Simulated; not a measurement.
# AlAs wire along [111], 14 atoms a period, H-terminated: bands by functional

Aim: is the AlAs wire along [111], 14 atoms a period, H-terminated a metal or a semiconductor?

Main program and level: unnamed code; DFT PBE, plane waves, PAW; relaxation of a wire's period; PAW set soft_1, in the first sound run; inputs show where later runs differ.

## (1) The structure

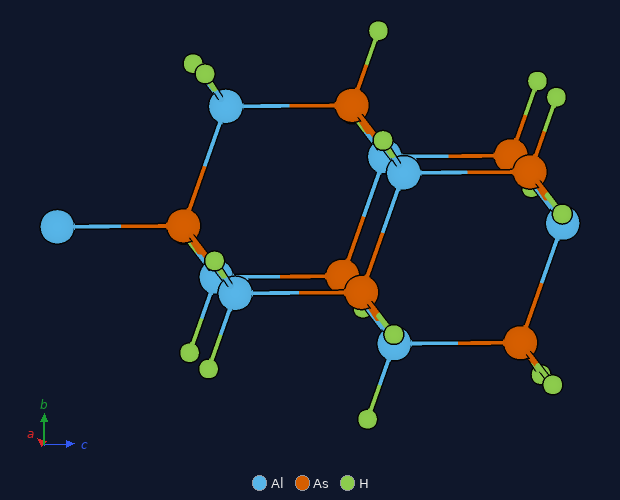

The cell as given, from the side, with the c axis across the page (aluminium blue, arsenic orange, hydrogen green). Some periodic images of atoms are drawn too.

The cell holds 32 atoms: 7 Al, 7 As and 18 H. Cell: a = 13.416 Å, b = 14.420 Å, c = 9.925 Å, α = 90.0°, β = 90.0°, γ = 90.0°. Vacuum lies along a and b. The structure's axis is c.

## (2) Relaxation of atoms and period

Band widths follow the bond lengths, so the wire is relaxed first. The atoms and the third cell vector are free; the box across stays fixed as vacuum. A Fermi-Dirac smearing is set since the result may be a metal. The pressure printed is a third of the stress's trace over the whole box, vacuum included; only the stress along the axis is relaxed.

Input file input.yaml:

```yaml
crystal:
  lattice:
    - [13.416, 0.0, 0.0]
    - [0.0, 14.42, 0.0]
    - [0.0, 0.0, 9.9246511274]
  atoms:
    - { symbol: Al, position: [0.499982153, 0.500656928, 0.0] }
    - { symbol: As, position: [0.499982153, 0.500656928, 0.25] }
    - { symbol: H, position: [0.253428742, 0.470870086, 0.28060268] }
    - { symbol: H, position: [0.348978804, 0.316895378, 0.28060268] }
    - { symbol: H, position: [0.404432091, 0.714205319, 0.28060268] }
    - { symbol: H, position: [0.595532215, 0.714205319, 0.28060268] }
    - { symbol: H, position: [0.650985502, 0.316895378, 0.28060268] }
    - { symbol: H, position: [0.746535564, 0.470870086, 0.28060268] }
    - { symbol: Al, position: [0.348978804, 0.419545184, 0.333333333] }
    - { symbol: Al, position: [0.499982153, 0.662880416, 0.333333333] }
    - { symbol: Al, position: [0.650985502, 0.419545184, 0.333333333] }
    - { symbol: As, position: [0.348978804, 0.419545184, 0.583333333] }
    - { symbol: As, position: [0.499982153, 0.662880416, 0.583333333] }
    - { symbol: As, position: [0.650985502, 0.419545184, 0.583333333] }
    - { symbol: H, position: [0.253428742, 0.633093575, 0.613936014] }
    - { symbol: H, position: [0.499982153, 0.235783634, 0.613936014] }
    - { symbol: H, position: [0.746535564, 0.633093575, 0.613936014] }
    - { symbol: H, position: [0.25464594, 0.368874101, 0.635392258] }
    - { symbol: H, position: [0.499982153, 0.764222581, 0.635392258] }
    - { symbol: H, position: [0.745318365, 0.368874101, 0.635392258] }
    - { symbol: Al, position: [0.348978804, 0.581768672, 0.666666667] }
    - { symbol: Al, position: [0.499982153, 0.338433439, 0.666666667] }
    - { symbol: Al, position: [0.650985502, 0.581768672, 0.666666667] }
    - { symbol: As, position: [0.348978804, 0.581768672, 0.916666667] }
    - { symbol: As, position: [0.499982153, 0.338433439, 0.916666667] }
    - { symbol: As, position: [0.650985502, 0.581768672, 0.916666667] }
    - { symbol: H, position: [0.25464594, 0.53109759, 0.968725591] }
    - { symbol: H, position: [0.348978804, 0.683110837, 0.968725591] }
    - { symbol: H, position: [0.405649289, 0.287762357, 0.968725591] }
    - { symbol: H, position: [0.594315016, 0.287762357, 0.968725591] }
    - { symbol: H, position: [0.650985502, 0.683110837, 0.968725591] }
    - { symbol: H, position: [0.745318365, 0.53109759, 0.968725591] }
kpoints:
  mp_grid: { grid: [1, 1, 9] }
scf:
  occupations: { method: fermi_dirac, width: 0.05 }
hamiltonian:
  xc: pbe
  pseudopotentials: { kind: paw, paw: { folder: soft_1 } }
relax:
  cell: { fix: [a, b, alpha, beta, gamma] }
  max_steps: 45
  f_tol: 0.03
```

Run with:

```bash
> dft run input.yaml --threads 4 --pin off --max-ram 16384MiB --backend cpu --events-out ev --progress --plain --runs-dir out
```

Numbers of over 12 decimals in the logs are rounded to 6 here.

The log of the run:

```text
Engine: dft, aarch64-unknown-linux-gnu
Pseudopotentials: kind: paw
Pseudopotential: Al, paw, valence charge 3, recommended cutoff 420 eV (normal), soft_1/Al.paw
Pseudopotential: As, paw, valence charge 15, recommended cutoff 420 eV (normal), soft_1/As.paw
Pseudopotential: H, paw, valence charge 1, recommended cutoff 420 eV (normal), soft_1/H.paw
Functional definition: PBE
  parameter kappa = 0.804
  parameter beta = 0.066725
  exchange = pbe_x(kappa = kappa, mu = beta*pi^2/3)
  correlation = pbe_c(beta = beta)
Crystal: 32 atoms, lattice volume = 1920.010 Å³
Basis set: ecut = 420 eV, 37525 PW (Γ), exchange–correlation on 180×200×144 points (8 copies of the dense FFT grid, shifted against one another)
Bands: 104, of which v1, the nominal top of the filled ones, is band 72 counted from 1 (71 counted from 0)
Symmetry: 2 space group operations
Space group: Pm (ITA 6), of the structure as read, at distance tolerance 1.2e-4 Å
k-points: 5 of 9 (time reversal used)
Non-local potential: Al, projectors of the file, l = 0: 2, l = 1: 2, l = 2: 1
Non-local potential: As, projectors of the file, l = 0: 2, l = 1: 2, l = 2: 3, l = 3: 1
Non-local potential: H, projectors of the file, l = 0: 2, l = 1: 1
PAW form: soft (Blöchl's): semilocal exchange-correlation on the pseudo side does not see the compensation charge
PAW one-centre angular grid: Al, 110 points (default); XC on 64 Gauss nodes
PAW one-centre angular grid: As, 590 points (default); XC on 64 Gauss nodes
PAW one-centre angular grid: H, 110 points (default); XC on 64 Gauss nodes
Initial density: superposition of atomic densities (neutral atoms: chi_scale 0, normalization atom)
Initial wavefunctions: pseudopotential atomic-orbital guess
Functional: x = pbe(κ = 0.804, μ = 0.219515), c = pbe(β = 0.066725)
SCF iter   1: F=—  HF=-38047.804955 eV  |F-HF|=—  |Δ(HF+E_count)|=         —  Δρ=3.29e-2  dr2=2.31e1  ethr=3.10e-3  ⟨swp⟩=7.0  Hψ=2428  notcnv=0  defer=16
preconditioner: auto → Resta (q_TF=auto, 1.772 Å⁻¹)  ε∞=1.6  [insulator: Δε(μ)=3.680 eV  Ē_g=9.736 eV  σ=0.050 eV  W_gap=1.00  n_scr=178 (ndim 8)  ℏωp=7.3 eV  f_vac=0.627  D(μ)=0.00/eV (n_scr^D=0)  ε∞_Penn≈1.6  vacuum switching on, ρ_ref=6.9e-3 e/Å³]
SCF iter   2: F=—  HF=-38040.857432 eV  |F-HF|=—  |Δ(HF+E_count)|=    6.95e0  Δρ=1.31e-2  dr2=3.76e0  ethr=3.10e-3  ⟨swp⟩=3.0  Hψ=795  notcnv=0  defer=140
SCF iter   3: F=—  HF=-38039.811498 eV  |F-HF|=—  |Δ(HF+E_count)|=    1.05e0  Δρ=3.22e-3  dr2=5.19e-1  ethr=2.61e-3  ⟨swp⟩=3.0  Hψ=755  notcnv=0  defer=140
SCF iter   4: F=—  HF=-38039.702038 eV  |F-HF|=—  |Δ(HF+E_count)|=   1.09e-1  Δρ=1.23e-3  dr2=2.52e-2  ethr=3.61e-4  ⟨swp⟩=4.0  Hψ=580  notcnv=0  defer=140
SCF iter   5: F=—  HF=-38039.706549 eV  |F-HF|=—  |Δ(HF+E_count)|=   4.51e-3  Δρ=2.78e-4  dr2=3.00e-3  ethr=1.75e-5  ⟨swp⟩=3.8  Hψ=848  notcnv=0  defer=122
SCF iter   6: F=—  HF=-38039.706423 eV  |F-HF|=—  |Δ(HF+E_count)|=   1.26e-4  Δρ=9.97e-5  dr2=3.23e-4  ethr=2.09e-6  ⟨swp⟩=2.0  Hψ=608  notcnv=0  defer=122
SCF iter   7: F=—  HF=-38039.706505 eV  |F-HF|=—  |Δ(HF+E_count)|=   8.20e-5  Δρ=3.66e-5  dr2=2.43e-5  ethr=2.24e-7  ⟨swp⟩=2.0  Hψ=559  notcnv=0  defer=122
SCF iter   8: F=—  HF=-38039.706457 eV  |F-HF|=—  |Δ(HF+E_count)|=   4.79e-5  Δρ=8.57e-6  dr2=1.89e-6  ethr=1.69e-8  ⟨swp⟩=2.0  Hψ=738  notcnv=0  defer=122
SCF iter   9: F=—  HF=-38039.706458 eV  |F-HF|=—  |Δ(HF+E_count)|=   1.03e-6  Δρ=2.77e-6  dr2=2.08e-7  ethr=1.31e-9  ⟨swp⟩=2.0  Hψ=683  notcnv=0  defer=122
SCF iter  10: F=-38039.706458 eV  HF=-38039.706458 eV  |F-HF|=3.45e-9  |Δ(HF+E_count)|=   2.29e-7  Δρ=8.82e-7  dr2=3.37e-8  ethr=6.94e-11  ⟨swp⟩=4.4  Hψ=1432  notcnv=0
SCF 1 converged in 10 iterations: F = -38039.706458 eV  dr2 = 3.37e-8
  greatest PAW one-centre occupation: 0.999 electrons in one spin orbital (limit 2), on the As atom at site 25 (counted from 0), in its partial waves of l = 2
relax step   1: F+E_penalty+E_count = -38039.70645819 eV  Δ(F+E_penalty+E_count) = +0.000e0 eV  max|allowed force component| = 1.746e0 eV/Å  Δτ_max = 0.0000 Å  P = +0.051 GPa  Ω = 1920.010 Å³  fix = [a, b, alpha, beta, gamma]  reactions: a -0.047, b -0.050 GPa; alpha -0.002 GPa/rad  (10 SCF iters, dr2 threshold 1.00e-7 eV, accepted)
Crystal: 32 atoms, lattice volume = 1922.449 Å³
Basis set: ecut = 420 eV, 37557 PW (Γ), exchange–correlation on 180×200×144 points (8 copies of the dense FFT grid, shifted against one another)
Initial density: handed on by an earlier stage of this run
Initial wavefunctions: those handed on with the density
iter 1 solved again at ethr=3.23e-4 eV; its pass at ethr=3.10e-3 eV (dr2=4.66e-1 eV) is discarded
SCF iter   1: F=—  HF=-38040.982053 eV  |F-HF|=—  |Δ(HF+E_count)|=         —  Δρ=4.56e-3  dr2=4.72e-1  ethr=3.23e-4  ⟨swp⟩=4.8  Hψ=2597  notcnv=0
preconditioner: auto → Resta (q_TF=auto, 1.771 Å⁻¹)  ε∞=1.6  [insulator: Δε(μ)=3.245 eV  Ē_g=9.108 eV  σ=0.050 eV  W_gap=1.00  n_scr=178 (ndim 8)  ℏωp=7.3 eV  f_vac=0.675  D(μ)=0.00/eV (n_scr^D=0)  ε∞_Penn≈1.6  vacuum switching on, ρ_ref=6.0e-3 e/Å³]
SCF iter   2: F=—  HF=-38040.851812 eV  |F-HF|=—  |Δ(HF+E_count)|=   1.30e-1  Δρ=2.08e-3  dr2=7.11e-2  ethr=3.23e-4  ⟨swp⟩=4.6  Hψ=1005  notcnv=0
SCF iter   3: F=—  HF=-38040.841550 eV  |F-HF|=—  |Δ(HF+E_count)|=   1.03e-2  Δρ=4.43e-4  dr2=4.40e-3  ethr=4.94e-5  ⟨swp⟩=2.2  Hψ=804  notcnv=0  defer=132
SCF iter   4: F=—  HF=-38040.841180 eV  |F-HF|=—  |Δ(HF+E_count)|=   3.70e-4  Δρ=1.57e-4  dr2=6.82e-4  ethr=3.05e-6  ⟨swp⟩=2.0  Hψ=746  notcnv=0  defer=132
SCF iter   5: F=—  HF=-38040.841193 eV  |F-HF|=—  |Δ(HF+E_count)|=   1.34e-5  Δρ=4.46e-5  dr2=3.49e-5  ethr=4.73e-7  ⟨swp⟩=2.0  Hψ=538  notcnv=0  defer=132
SCF iter   6: F=—  HF=-38040.841207 eV  |F-HF|=—  |Δ(HF+E_count)|=   1.44e-5  Δρ=1.09e-5  dr2=4.23e-6  ethr=2.42e-8  ⟨swp⟩=2.0  Hψ=731  notcnv=0  defer=132
SCF iter   7: F=-38040.841208 eV  HF=-38040.841208 eV  |F-HF|=1.79e-7  |Δ(HF+E_count)|=   5.14e-7  Δρ=3.66e-6  dr2=2.83e-7  ethr=2.22e-9  ⟨swp⟩=4.0  Hψ=1454  notcnv=0
SCF 2 converged in 7 iterations: F = -38040.841208 eV  dr2 = 2.83e-7
relax step   2: F+E_penalty+E_count = -38040.84120813 eV  Δ(F+E_penalty+E_count) = -1.135e0 eV  max|allowed force component| = 4.403e-1 eV/Å  Δτ_max = 0.1948 Å  P = +0.016 GPa  Ω = 1922.449 Å³  energy of the carried Pulay correction = -2.674e-4 eV  fix = [a, b, alpha, beta, gamma]  reactions: a -0.016, b -0.021 GPa; alpha -0.001 GPa/rad  (7 SCF iters, dr2 threshold 3.20e-6 eV, accepted)
Crystal: 32 atoms, lattice volume = 1923.941 Å³
Basis set: ecut = 420 eV, 37581 PW (Γ), exchange–correlation on 180×200×144 points (8 copies of the dense FFT grid, shifted against one another)
[...]
Initial wavefunctions: pseudopotential atomic-orbital guess (no wavefunctions were taken with the density)
iter 1 solved again at ethr=2.41e-7 eV; its pass at ethr=3.10e-3 eV (dr2=3.48e-4 eV) is discarded
SCF iter   1: F=—  HF=-38041.078962 eV  |F-HF|=—  |Δ(HF+E_count)|=         —  Δρ=1.20e-5  dr2=1.14e-7  ethr=2.41e-7  ⟨swp⟩=6.2  Hψ=4018  notcnv=0
eigensolver tolerance schedule: the retry pair's looser diagonalisation over-reported the residual by 3062.56 of it (diagonalisation noise at 0.31 of the residual, at the tolerance the schedule requests for it); recorded, not acted on — ethr = c·dr2/N_el stays at c = 1.0e-1
preconditioner: auto → Resta (q_TF=auto, 1.772 Å⁻¹)  ε∞=1.6  [insulator: Δε(μ)=3.643 eV  Ē_g=9.118 eV  σ=0.050 eV  W_gap=1.00  n_scr=178 (ndim 8)  ℏωp=7.3 eV  f_vac=0.674  D(μ)=0.00/eV (n_scr^D=0)  ε∞_Penn≈1.6  vacuum switching on, ρ_ref=6.0e-3 e/Å³]
SCF iter   2: F=—  HF=-38041.079331 eV  |F-HF|=—  |Δ(HF+E_count)|=   3.69e-4  Δρ=6.02e-6  dr2=4.21e-8  ethr=7.88e-11  ⟨swp⟩=3.0  Hψ=1058  notcnv=0
SCF iter   3: F=—  HF=-38041.079519 eV  |F-HF|=—  |Δ(HF+E_count)|=   1.87e-4  Δρ=3.10e-6  dr2=6.23e-9  ethr=2.92e-11  ⟨swp⟩=3.0  Hψ=705  notcnv=0
SCF iter   4: F=—  HF=-38041.079610 eV  |F-HF|=—  |Δ(HF+E_count)|=   9.17e-5  Δρ=9.07e-7  dr2=7.13e-10  ethr=4.32e-12  ⟨swp⟩=3.0  Hψ=805  notcnv=0
SCF iter   5: F=-38041.079627 eV  HF=-38041.079626 eV  |F-HF|=8.77e-7  |Δ(HF+E_count)|=   1.57e-5  Δρ=1.57e-7  dr2=1.34e-10  ethr=1.00e-12  ⟨swp⟩=6.0  Hψ=1608  notcnv=0
SCF 7 converged in 5 iterations: F = -38041.079627 eV  dr2 = 1.34e-10
relax step   7: F+E_penalty+E_count = -38041.07962686 eV  Δ(F+E_penalty+E_count) = -1.239e-4 eV  max|allowed force component| = 1.829e-2 eV/Å  Δτ_max = 0.0000 Å  P = +0.000 GPa  Ω = 1921.008 Å³  fix = [a, b, alpha, beta, gamma]  reactions: a +0.006, b +0.001 GPa; alpha -0.001 GPa/rad  stress off target by 6.49e-3 GPa on what of the cell is left free  SCF on the basis re-selected at this cell (its energy is not comparable with the rows above)  (5 SCF iters)
basis re-selected at this cell: Δ(F+E_penalty+E_count) = -1.239e-4 eV, ΔP = +0.000 GPa vs the last step (what re-selecting the basis moved, of the pressure what is left beyond the Pulay correction that the steps carried, after the strain that the cell walked since its last selection, with what the two solves' SCF thresholds leave and, on support functions, any second-order correction that the steps lacked; it is no m [...]
SCF converged after 5 iterations
Free energy (F): -38041.079627 eV
Harris-Foulkes:  -38041.079626 eV  (|F-HF|=8.77e-7)
Internal energy: -38041.079627 eV  (E = F + TS)
E sigma→0 (E₀):  -38041.079627 eV
Fermi energy:    -2.282290 eV
--- Per-component energies (eV) ---
  E_band       = -3246.180109
  E_kinetic    = 1066.603829
  E_local      = -46010.190065  (includes V_loc(G=0)·N_el)
  E_nonlocal   = -2668.016262
  E_hartree    = 23052.497020
  E_xc         = -906.220972
  E_vxc        = -911.968256  (∫ρ·V_xc dr)
  E_paw        = -17393.325933  (= ΣΔE_a)
  E_vpaw       = -827.586935  (= ΣTr[D̂ρ^β])
  E_aug_tail   = -0.016864  (compensation charges beyond the density's cutoff)
  E_ewald      = 4817.589619
  E_smearing   = -0.000000  (= −TS)
  E_closure    = -0.000000  (closes the sum)
  Σ components = -38041.079627   (vs F -38041.079627, Δ=0.00e0)
--- Forces (eV/Å), atoms counted from 1 ---
  atom   1  Al     0.00000000     0.00011260     0.01828939
  atom   2  As     0.00000000    -0.00000804    -0.00217786
  atom   3  H      0.00214325     0.00256372    -0.00244561
  atom   4  H      0.00359495     0.00044695    -0.00216919
  atom   5  H     -0.00128795    -0.00312390    -0.00232258
  atom   6  H      0.00128795    -0.00312390    -0.00232258
  atom   7  H     -0.00359495     0.00044695    -0.00216919
  atom   8  H     -0.00214325     0.00256372    -0.00244561
  atom   9  Al    -0.00815567    -0.00491128     0.00688376
  atom  10  Al     0.00000000     0.00913139     0.00694637
  atom  11  Al     0.00815567    -0.00491128     0.00688376
  atom  12  As     0.00032484     0.00046573     0.00303399
  atom  13  As     0.00000000    -0.00044485     0.00298515
  atom  14  As    -0.00032484     0.00046573     0.00303399
  atom  15  H      0.00587146    -0.00330134     0.00052091
  atom  16  H      0.00000000     0.00672434     0.00051765
  atom  17  H     -0.00587146    -0.00330134     0.00052091
  atom  18  H      0.00281180     0.00162017    -0.00221577
  atom  19  H      0.00000000    -0.00314935    -0.00228804
  atom  20  H     -0.00281180     0.00162017    -0.00221577
  atom  21  Al    -0.00083678     0.00040121    -0.00312609
  atom  22  Al     0.00000000    -0.00093380    -0.00309680
  atom  23  Al     0.00083678     0.00040121    -0.00312609
  atom  24  As     0.00466039    -0.00266997    -0.01248579
  atom  25  As     0.00000000     0.00544724    -0.01258109
  atom  26  As    -0.00466039    -0.00266997    -0.01248579
  atom  27  H     -0.00796932    -0.00191437     0.00334611
  atom  28  H     -0.00225749     0.00790213     0.00330859
  atom  29  H     -0.00573949    -0.00592081     0.00337380
  atom  30  H      0.00573949    -0.00592081     0.00337380
  atom  31  H      0.00225749     0.00790213     0.00330859
  atom  32  H      0.00796932    -0.00191437     0.00334611
  max |Σ_I F_I| component: 4.00e-6 eV/Å
--- Stress (GPa, compression-positive) ---
        0.006040       0.000000       0.000000
        0.000000       0.001187       0.000591
        0.000000       0.000589      -0.006492
  P = ⅓ Tr σ = 0.0002 GPa (0.002 kbar)
--- Relaxed structure (6 steps of the walk, 6 accepted, 1 SCFs on fresh bases) ---
  F+E_penalty+E_count = -38041.07962686 eV   max|allowed force component| = 1.829e-2 eV/Å   (the final SCF, on the basis selected at the relaxed cell)
  cell:  # Å, volume = 1921.0076 Å³
    - [13.416, 0.0, 0.0]
    - [0.0, 14.42, 0]
    - [0.0, 0, 9.929806]
  atoms:
    - { symbol: Al, position: [0.499982, 0.500744, 0.032637] }
    - { symbol: As, position: [0.499982, 0.500611, 0.273435] }
    - { symbol: H, position: [0.246986, 0.475855, 0.275993] }
    - { symbol: H, position: [0.350682, 0.308972, 0.276299] }
    - { symbol: H, position: [0.396358, 0.716697, 0.275982] }
    - { symbol: H, position: [0.603606, 0.716697, 0.275982] }
    - { symbol: H, position: [0.649283, 0.308972, 0.276299] }
    - { symbol: H, position: [0.752978, 0.475855, 0.275993] }
    - { symbol: Al, position: [0.340951, 0.415120, 0.321576] }
    - { symbol: Al, position: [0.499982, 0.671542, 0.321541] }
    - { symbol: Al, position: [0.659014, 0.415120, 0.321576] }
    - { symbol: As, position: [0.354902, 0.422751, 0.577269] }
    - { symbol: As, position: [0.499982, 0.656593, 0.577220] }
    - { symbol: As, position: [0.645062, 0.422751, 0.577269] }
    - { symbol: H, position: [0.242399, 0.638952, 0.622404] }
    - { symbol: H, position: [0.499982, 0.223992, 0.622518] }
    - { symbol: H, position: [0.757566, 0.638952, 0.622404] }
    - { symbol: H, position: [0.264773, 0.374332, 0.638471] }
    - { symbol: H, position: [0.499982, 0.753441, 0.638330] }
    - { symbol: H, position: [0.735191, 0.374332, 0.638471] }
    - { symbol: Al, position: [0.342576, 0.585283, 0.657313] }
    - { symbol: Al, position: [0.499982, 0.331584, 0.657363] }
    - { symbol: Al, position: [0.657388, 0.585283, 0.657313] }
    - { symbol: As, position: [0.357720, 0.577158, 0.912426] }
    - { symbol: As, position: [0.499982, 0.347885, 0.912440] }
    - { symbol: As, position: [0.642245, 0.577158, 0.912426] }
    - { symbol: H, position: [0.263791, 0.536667, 0.973844] }
    - { symbol: H, position: [0.348436, 0.673090, 0.973810] }
    - { symbol: H, position: [0.415331, 0.292437, 0.973849] }
    - { symbol: H, position: [0.584633, 0.292437, 0.973849] }
    - { symbol: H, position: [0.651528, 0.673090, 0.973810] }
    - { symbol: H, position: [0.736173, 0.536667, 0.973844] }
```

Elapsed: 2.9 min, on 4 threads of Arm Neoverse V1, shared host; peak memory 3.8 GiB.

Relaxation path:

```
step  energy less that of the first step (eV)  largest force component (eV/Å)  pressure (GPa)  volume (Å³)
   1                                   0.0000                          1.7456            0.05      1920.01
   2                                  -1.1347                          0.4403            0.02      1922.45
   3                                  -1.3578                          0.1081           -0.01      1923.94
   4                                  -1.3671                          0.0593           -0.01      1923.03
   5                                  -1.3718                          0.0431            0.00      1922.11
   6                                  -1.3730                          0.0182            0.00      1921.01
  7*                                  -1.3732                          0.0183            0.00      1921.01
```

Relaxation steps marked * repeat the geometry before them on a plane-wave basis chosen anew for their cell, so energy and pressure can jump there.

The run keeps the 2 symmetry operations that it works with, so distortions that break them were not tested.

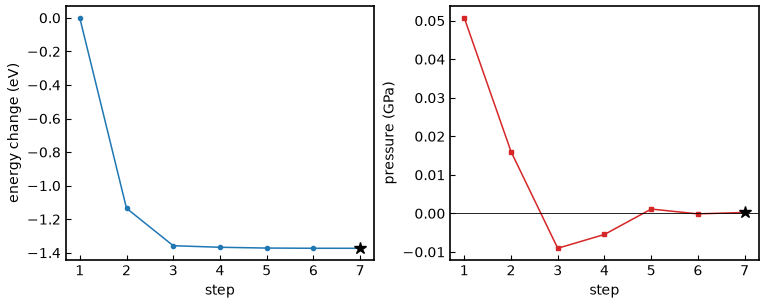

Energy and pressure along the relaxation. Stars mark steps on a basis chosen anew.

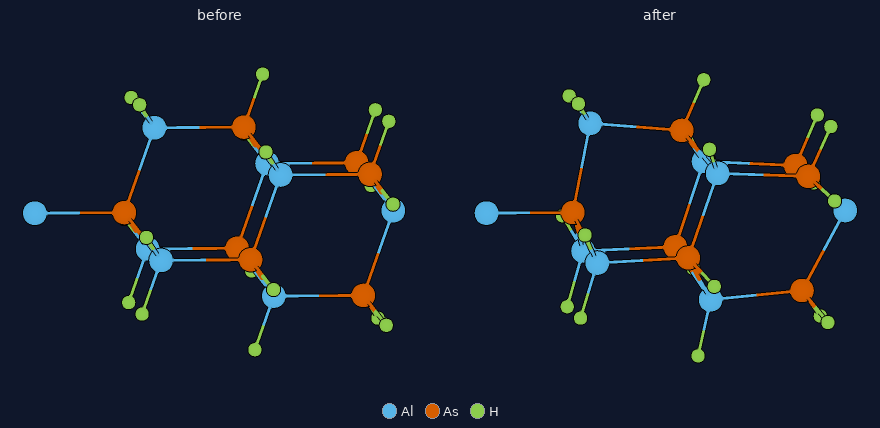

The structure before and after the relaxation, drawn at the same scale.

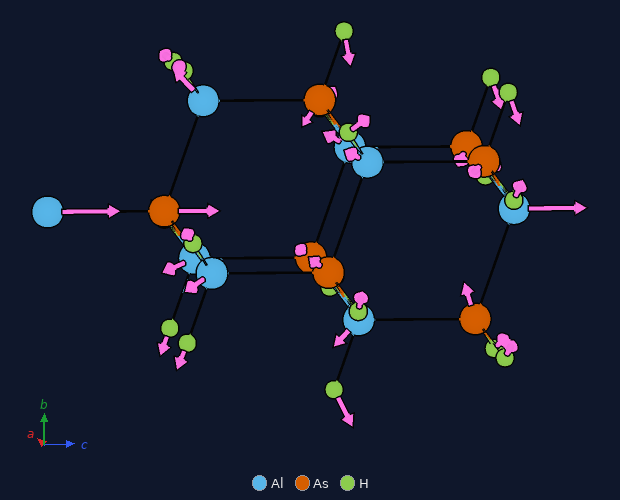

Displacements in the relaxation, exaggerated, measured against the changing cell; the longest in the cell stands for 0.32 Å. Some periodic images of atoms are drawn too.

```
cell as run  before  after  change
      c (Å)   9.925  9.930  +0.1 %
```

The atoms that moved most (Å, along periodic axes as changes of fractional coordinates times the final cell, across vacuum about the mean position):

```
atom      dx      dy      dz  length
 Al1   0.000   0.001   0.324   0.324
 As2   0.000  -0.001   0.233   0.233
 H16   0.000  -0.170   0.085   0.190
 H15  -0.148   0.084   0.084   0.190
 H17   0.148   0.084   0.084   0.190
Al10   0.000   0.125  -0.117   0.171
 Al9  -0.108  -0.064  -0.117   0.171
Al11   0.108  -0.064  -0.117   0.171
```

Numbers from this step:

```yaml
cell_length_along_the_wire: 9.930 Å
```

The cell's length comes to 9.930 Å with spin left out.

(Continued in part 2 of 2.)

[Logs are printed without paths, hosts, clocks, repeated set-up lines and the standing remarks that a program may print on its own settings, such as how far it seeks lower states.]

[Hosts, paths, dates, database ids (printed as entryN), source tags and the programs' standing remarks are cut or masked in the printed files.]
